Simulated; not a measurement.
BNH5OCl: several calculations on one system

### Relaxation

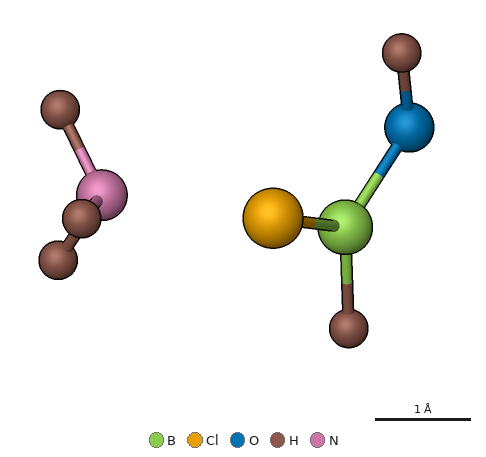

This is the input geometry for a relaxation of BNH5OCl. Style: ball-and-stick. Shown at a tilt.

The run was meant to prepare an end point of a later path (reaction) calculation, from a guessed geometry; whether the relaxed structure still is that end point isn't judged here.

Level of theory: RKS PBE0-D4/def2-SVP.

Input
```yaml
crystal:
  periodic: [false, false, false]
  atoms:
    - { symbol: B, position_ang: [-0.055451, -0.401649, -0.12768] }
    - { symbol: Cl, position_ang: [-0.106709, -0.862857, 1.649612] }
    - { symbol: O, position_ang: [1.06609, -0.600637, -0.826064] }
    - { symbol: H, position_ang: [1.810801, -0.870002, -0.275932] }
    - { symbol: H, position_ang: [-1.084695, -0.108551, -0.672042] }
    - { symbol: "N", position_ang: [0.140382, 2.171729, 0.796333] }
    - { symbol: H, position_ang: [1.014607, 2.648322, 1.008968] }
    - { symbol: H, position_ang: [-0.543392, 2.888618, 0.562063] }
    - { symbol: H, position_ang: [-0.174133, 1.710927, 1.669242] }
basis:
  gaussian: { orbitals: def2-SVP }
hamiltonian:
  xc: pbe0
  dispersion: d4
relax:
  f_tol: 0.03
  max_steps: 50
output:
  orbitals: {}
```

Run as
```bash
dft run input.yaml --threads 2 --pin off --max-ram 3072MiB --backend cpu --events-out ev --progress --plain --runs-dir out
```

**Predict the outcome.**

After 23 accepted moves (27 points after the start) the energy has fallen by 15.5 kcal/mol. The largest force component goes from 0.75 to 0.0034 eV/Å. The line search rejected the trial steps at points 8, 16, 18, 22 of the run, counted from 0. H8 moves most after the best rigid fit: 0.99 Å. Largest moves by element: H 0.99 Å, O 0.81 Å, B 0.70 Å, N 0.47 Å, Cl 0.33 Å. Near-neighbour distances that change, for instance: B1–N6 2.741 → 1.623 Å, B1–O3 1.336 → 1.411 Å, B1–Cl2 1.837 → 1.889 Å, B1–H5 1.201 → 1.225 Å. New bonds form, among them: B1–N6 (2.74 → 1.62 Å). Among the angles between lasting bonds that change: Cl2–B1–H5 118.4° → 109.7°, Cl2–B1–O3 119.5° → 115.1°, O3–B1–H5 121.3° → 118.7°.

The structure at the end:

```xyz
9

B     0.0721    0.1698    0.2578
Cl    0.0916   -0.7641    1.8996
O     1.2707    0.1032   -0.4835
H     1.3608   -0.7458   -0.9220
H    -0.9884   -0.0335   -0.3202
N     0.0555    1.7155    0.7526
H     0.9173    1.8851    1.2775
H     0.0255    2.3523   -0.0458
H    -0.7377    1.8933    1.3685
```

The end point in the same view:

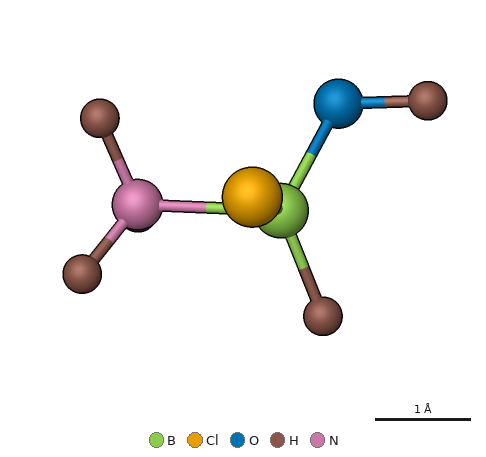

Limits of the set-up: the start holds two separate molecules, 2.6 Å apart at their closest, whose relative position is a soft coordinate.

### Relaxation

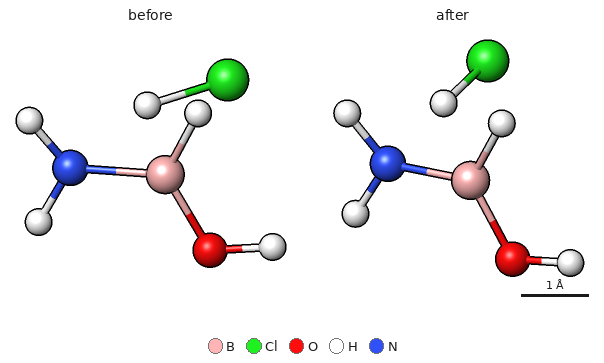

The structure of BNH$_{5}$OCl before (left) and after (right) a relaxation, at one scale.

The picture is a ball-and-stick view, seen from a free direction.

The run was meant to prepare an end point of a later path (reaction) calculation, from a guessed geometry; whether the relaxed structure still is that end point isn't judged here.

Level of theory: RKS PBE0-D4/def2-SVP. (no spin polarisation; force threshold 0.03 eV/Å; at most 50 steps)

> What changed between the two?

The energy falls by 4.81 kcal/mol in 8 accepted moves (9 points after the start). The largest force component goes from 2.1 to 0.022 eV/Å. The line search rejected the trial step at point 5 of the run, counted from 0. The atom that moves furthest after the best rigid fit is the Cl atom (0.80 Å). By element the largest moves are Cl 0.80 Å, H 0.46 Å, N 0.27 Å, O 0.23 Å, B 0.14 Å. Among the contacts that change: B–N 1.482 → 1.420 Å, Cl–H 1.335 → 1.313 Å. Cost: 17 s on 2 threads of Arm Neoverse V2, with other jobs on the host, peak memory 0.15 GiB.

Limits of the set-up: the start holds two separate molecules, 2.3 Å apart at their closest, whose relative position is a soft coordinate.

### Path

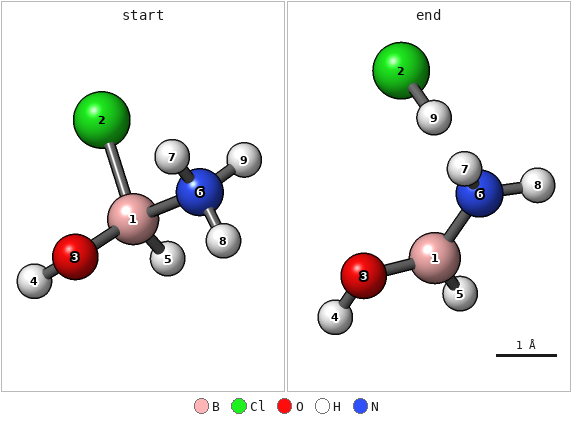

The two relaxed end points of a path for BNH5OCl. A ball-and-stick model, seen from a free direction.

Method: RKS PBE0-D4/def2-SVP.

Run with 9 movable images; climbing image; force threshold 0.03 eV/Å; iteration limit 60.

Start:
```xyz
9

B     0.0687    0.1712    0.2564
Cl    0.1247   -0.7771    1.8890
O     1.2506    0.1116   -0.5119
H     1.3311   -0.7334   -0.9598
H    -1.0043   -0.0274   -0.2997
N     0.0627    1.7125    0.7650
H     0.9359    1.8777    1.2722
H     0.0149    2.3563   -0.0268
H    -0.7167    1.8845    1.3999
```

End:
```xyz
9

B     0.2365    0.5765   -0.3881
Cl   -0.5966   -0.1258    2.9997
O     1.4207   -0.0600   -0.5771
H     1.3345   -0.8549   -1.1096
H    -0.7970    0.1980   -0.8930
N     0.2142    1.7069    0.4702
H     1.0801    2.1340    0.7821
H    -0.5780    2.3352    0.4884
H    -0.2468    0.6660    2.0120
```

Q: What barrier does the band find between them, and by what path?

A: The highest point, image 6, lies 19.2 kcal/mol above the start and 10.7 kcal/mol above the end; the end is at +8.5 kcal/mol relative to the start. Breaking: B1–Cl2 (1.89 → 2.61 at the top → 3.56 Å), N6–H9 (1.02 → 1.22 at the top → 1.92 Å). Forming: Cl2–H9 (2.83 → 1.63 at the top → 1.31 Å). The band is converged. At the top, the vibrational analysis gives one imaginary mode (683i cm⁻¹), as a transition state must have.

Energies of the converged images:

```json
{"image": "0", "path (Å)": "0.00", "E (kcal/mol)": "0.0"}
{"image": "1", "path (Å)": "0.39", "E (kcal/mol)": "0.2"}
{"image": "2", "path (Å)": "0.79", "E (kcal/mol)": "0.6"}
{"image": "3", "path (Å)": "1.18", "E (kcal/mol)": "0.9"}
{"image": "4", "path (Å)": "1.57", "E (kcal/mol)": "3.2"}
{"image": "5", "path (Å)": "1.96", "E (kcal/mol)": "12.8"}
{"image": "6", "path (Å)": "2.36", "E (kcal/mol)": "19.2"}
{"image": "7", "path (Å)": "2.68", "E (kcal/mol)": "14.2"}
{"image": "8", "path (Å)": "3.00", "E (kcal/mol)": "9.8"}
{"image": "9", "path (Å)": "3.33", "E (kcal/mol)": "8.7"}
{"image": "10", "path (Å)": "3.65", "E (kcal/mol)": "8.5"}
```

The geometry at the top of the path:

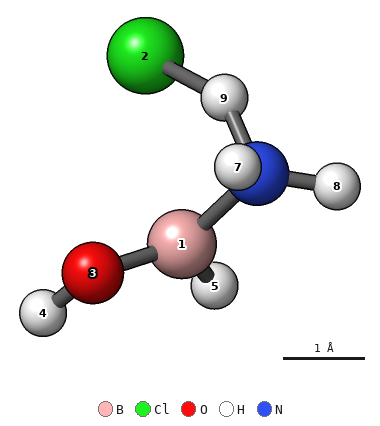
